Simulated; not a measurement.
# CH5As: rigid scan of one bond length, by script

How does the energy of CH5As change as one bond is stretched? A script is to give a rigid scan of one bond length; the system is CH5As. SMILES: C[AsH2].

Computed with the Python package of the program. Level of theory: PBE0/def2-TZVP.

## (1) The system

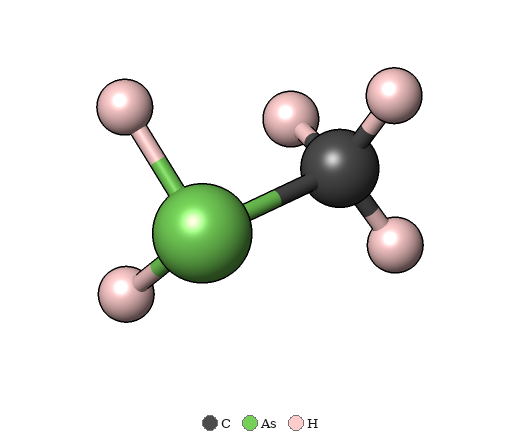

The structure that the script starts from, seen from a chosen angle (carbon dark grey, arsenic green, hydrogen pink).

No structure file is read: the coordinates are typed or built in the script.

## (2) Script

run_scan.py

```python
# -*- coding: utf-8 -*-
"""Potential curve of CH5As along one bond."""

import dft as az
import matplotlib.pyplot as plt
import numpy as np

BASIS = "def2-TZVP"
FUNCTIONAL = "PBE0"

GEOMETRY = """
C    -0.01360   -0.77930   -0.22340
As    0.74360    0.81140    0.67040
H    -0.29830   -1.53080    0.49430
H     0.71150   -1.10710   -1.00980
H    -1.01100   -0.43640   -0.73630
H    -0.61420    1.23440    1.32500
H     0.54320    1.73980   -0.56580
"""

system = az.Crystal.molecule()
for line in GEOMETRY.strip().splitlines():
    symbol, *xyz = line.split()
    system = system.atom(symbol, [float(v) for v in xyz])

symbols = [site.symbol for site in system.cartesian_sites]
start = np.array([site.position_ang for site in system.cartesian_sites])
axis = (start[1] - start[0]) / np.linalg.norm(start[1] - start[0])
moving = [1, 5, 6]
lengths, energies = [1.738, 1.817, 1.896, 1.975, 2.055, 2.134, 2.213, 2.331], []
for length in lengths:
    xyz = start.copy()
    xyz[moving] += (length - np.linalg.norm(start[1] - start[0])) * axis
    point = az.Crystal.molecule()
    for symbol, place in zip(symbols, xyz):
        point = point.atom(symbol, place.tolist())
    calc = (
        point.calculation()
        .basis(gaussian=BASIS)
        .functional(FUNCTIONAL)
    )
    data = calc.run(threads=1, backend="cpu").report
    energies.append(data["free_energy_ev"])
    print(f"r = {length:6.3f} A  E = {energies[-1]:.5f} eV  <S^2> = {abs(data['mean_field']['state']['spin_squared']):.3f}")

# quartic fit about the minimum
fit = np.polynomial.Polynomial.fit(lengths, np.array(energies) - min(energies), 4).convert()
roots = [r.real for r in fit.deriv().roots() if abs(r.imag) < 1e-9 and fit.deriv(2)(r.real) > 0]
r_e = min(roots, key=lambda r: abs(r - lengths[int(np.argmin(energies))]))
print(f"minimum of the fit at {r_e:.4f} A, force constant {fit.deriv(2)(r_e):.2f} eV/A^2")
plt.figure(figsize=(4.5, 3))
plt.plot(lengths, np.array(energies) - min(energies), "o-")
plt.xlabel("bond length (A)")
plt.ylabel("E - E(min) (eV)")
plt.tight_layout()
plt.savefig("scan.png", dpi=100)
```

## (3) What the engine is handed

The engine receives this input (first run):

```yaml
crystal:
  periodic: [false, false, false]
  atoms:
    - { symbol: C, position_ang: [-0.0136, -0.7793, -0.2234] }
    - { symbol: As, position_ang: [0.6525710610506947, 0.6201695018665345, 0.5629493058202732] }
    - { symbol: H, position_ang: [-0.2983, -1.5308, 0.4943] }
    - { symbol: H, position_ang: [0.7115, -1.1071, -1.0098] }
    - { symbol: H, position_ang: [-1.011, -0.4364, -0.7363] }
    - { symbol: H, position_ang: [-0.7052289389493053, 1.0431695018665346, 1.217549305820273] }
    - { symbol: H, position_ang: [0.45217106105069466, 1.5485695018665346, -0.6732506941797267] }
basis:
  gaussian:
    orbitals: def2-TZVP
hamiltonian:
  xc: pbe0
```

## (4) Launch

Launch:

```
> python run_scan.py
```

Log:

```text
r =  1.738 A  E = -61950.36214 eV  <S^2> = 0.000
r =  1.817 A  E = -61950.78096 eV  <S^2> = 0.000
r =  1.896 A  E = -61950.99548 eV  <S^2> = 0.000
r =  1.975 A  E = -61951.06320 eV  <S^2> = 0.000
r =  2.055 A  E = -61951.02531 eV  <S^2> = 0.000
r =  2.134 A  E = -61950.91404 eV  <S^2> = 0.000
r =  2.213 A  E = -61950.75233 eV  <S^2> = 0.000
r =  2.331 A  E = -61950.45218 eV  <S^2> = 0.000
minimum of the fit at 1.9814 A, force constant 16.35 eV/A^2
```

It took 13 s on 1 thread of Arm Neoverse V2, shared host; peak memory 0.28 GiB.

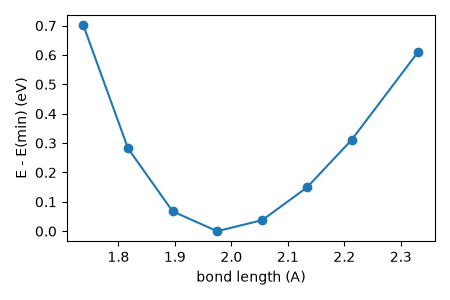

scan.png, as the script drew it.

## (5) What changed from run to run

The engine's inputs for some of the other runs:

Run 2, against run 1:

```diff
@@ -5 +5 @@
-    - { symbol: As, position_ang: [0.6525710610506947, 0.6201695018665345, 0.5629493058202732] }
+    - { symbol: As, position_ang: [0.6828515638257262, 0.683781751951377, 0.598692456084831] }
@@ -9,2 +9,2 @@
-    - { symbol: H, position_ang: [-0.7052289389493053, 1.0431695018665346, 1.217549305820273] }
-    - { symbol: H, position_ang: [0.45217106105069466, 1.5485695018665346, -0.6732506941797267] }
+    - { symbol: H, position_ang: [-0.6749484361742738, 1.106781751951377, 1.253292456084831] }
+    - { symbol: H, position_ang: [0.48245156382572624, 1.612181751951377, -0.637507543915169] }
```

Run 5, against run 1:

```diff
@@ -5 +5 @@
-    - { symbol: As, position_ang: [0.6525710610506947, 0.6201695018665345, 0.5629493058202732] }
+    - { symbol: As, position_ang: [0.7740763696543025, 0.8754237205614089, 0.7063743518185625] }
@@ -9,2 +9,2 @@
-    - { symbol: H, position_ang: [-0.7052289389493053, 1.0431695018665346, 1.217549305820273] }
-    - { symbol: H, position_ang: [0.45217106105069466, 1.5485695018665346, -0.6732506941797267] }
+    - { symbol: H, position_ang: [-0.5837236303456975, 1.2984237205614089, 1.3609743518185624] }
+    - { symbol: H, position_ang: [0.5736763696543025, 1.803823720561409, -0.5298256481814375] }
```

Run 8, against run 1:

```diff
@@ -5 +5 @@
-    - { symbol: As, position_ang: [0.6525710610506947, 0.6201695018665345, 0.5629493058202732] }
+    - { symbol: As, position_ang: [0.8798664806151721, 1.0976639866806053, 0.8312491552744861] }
@@ -9,2 +9,2 @@
-    - { symbol: H, position_ang: [-0.7052289389493053, 1.0431695018665346, 1.217549305820273] }
-    - { symbol: H, position_ang: [0.45217106105069466, 1.5485695018665346, -0.6732506941797267] }
+    - { symbol: H, position_ang: [-0.4779335193848278, 1.5206639866806053, 1.4858491552744861] }
+    - { symbol: H, position_ang: [0.6794664806151722, 2.0260639866806054, -0.4049508447255139] }
```

Lines on the test bed's own set-up are left out of the output.

A comment line of the script is reworded here; the code is as run.

## (6) The runs side by side

From the records of these 8 runs:

```tsv
run	distance (Å)	energy from run 4 (eV)	SCF cycles	CPU time (s)
1	1.74	0.7011	15	1.6
2	1.82	0.2822	15	1.7
3	1.90	0.0677	14	1.6
4	1.98	0.0000	14	1.6
5	2.06	0.0379	13	1.4
6	2.13	0.1492	13	1.4
7	2.21	0.3109	15	1.6
8	2.33	0.6110	15	1.5
```

## (7) Results

| quantity | value |
| --- | --- |
| bond length at the fit's minimum | 1.9814 Å |
| runs compared | 8 |
| range of energy | 0.701 eV |
| lowest point, distance (Å) | 1.98 |

What this shows: The lowest point, at 1.98, lies inside the range. The ends stand 0.701 and 0.611 eV above it. The distance scanned is the script's pair 0, 1. Notes:
- The rest of the molecule is held rigid at a force-field or estimated start geometry, and the basis set is modest; single-reference methods fail as a bond breaks.
- The orbitals are restricted, so S² is zero by construction.
